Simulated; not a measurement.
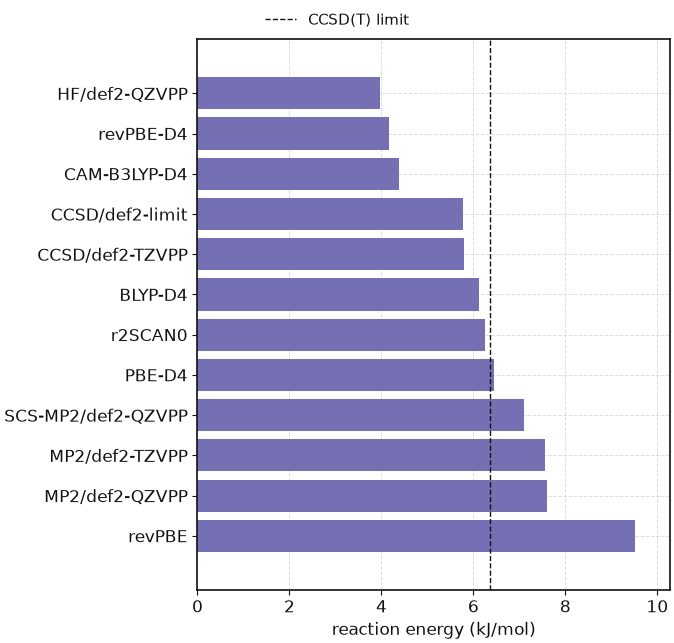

Electronic reaction energy of CH₆AlFSi (F[SiH2][CH2][AlH2]) + SiH₃F (F[SiH3]) → CH₆F₂Si₂ (F[SiH2]C[SiH2]F) + AlH₃ ([AlH3]) (SMILES in brackets) at several levels (functionals in def2-TZVPP unless a basis is named), isolated molecules at PBE0-D4 triple-zeta geometries, minima by their frequencies, no zero-point or thermal terms. The line is frozen-core CCSD(T) at the basis limit (MP2 extrapolated from triple and quadruple zeta, plus CCSD(T) less MP2 in a smaller set). No dispersion term is added to r2SCAN0 and revPBE. The distance of CCSD/def2-TZVPP, SCS-MP2/def2-QZVPP, MP2/def2-TZVPP and MP2/def2-QZVPP to the limit includes basis error.

What do zero-point energy and temperature add?

Answer. Zero-point change −3.0 kJ/mol; at 298.15 K and 1 bar the CCSD(T) limit plus thermal terms gives an enthalpy of reaction of 4.1 and a free energy of 9.3 kJ/mol (harmonic PBE0-D4 modes, ideal gas).

What range do the values span, the line included?

Answer. From 4.0 kJ/mol (HF/def2-QZVPP) to 9.5 kJ/mol (revPBE).

Note: one conformer of each flexible molecule.
